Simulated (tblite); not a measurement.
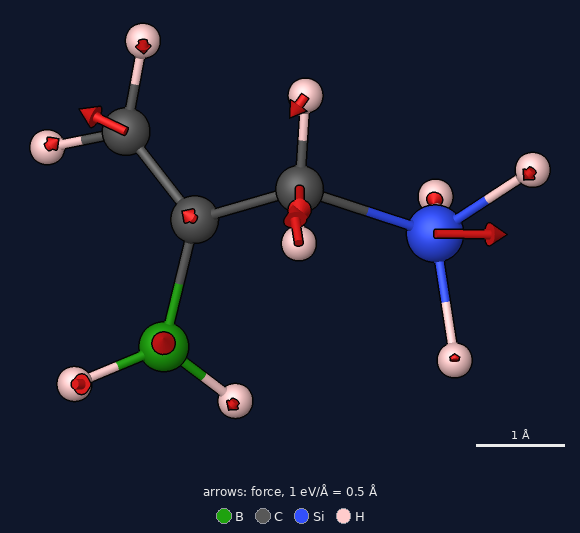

Starting geometry of C3H9BSi with the computed forces as red arrows. Style: ball-and-stick. Shown at a tilt.

All numbers below come from GFN2-xTB geometry optimisation, gas phase in tblite. 

**What follows when this structure is relaxed?**

It isn't relaxed: the largest force vector, on the Si atom, is 1.87 eV/Å. The final displacements have little in common with the starting forces (cosine between the two patterns 0.13). The atom that moves furthest after the best rigid fit is an H atom (1.41 Å). By element the largest moves are H 1.41 Å, B 0.34 Å, Si 0.22 Å, C 0.18 Å. Among the contacts that change: C–Si 1.847 → 1.906 Å, C–H 1.141 → 1.090 Å, H–Si 1.489 → 1.465 Å, B–H 1.192 → 1.170 Å. Among the angles between lasting bonds that change: H–B–H 125.9° → 119.6°, Si–C–H 104.5° → 109.0°, C–B–H 115.5° → 119.9°. Among other motions, groups turn about B–C by about 55°. After 120 geometry steps the energy has fallen by 31.9 kJ/mol.

The GFN2-xTB geometry optimisation behind this (14 atoms in its input) took 0.93 s on one thread of Arm Neoverse N1, with a peak memory of 0.18 GiB. The host was shared, so the time is rough.
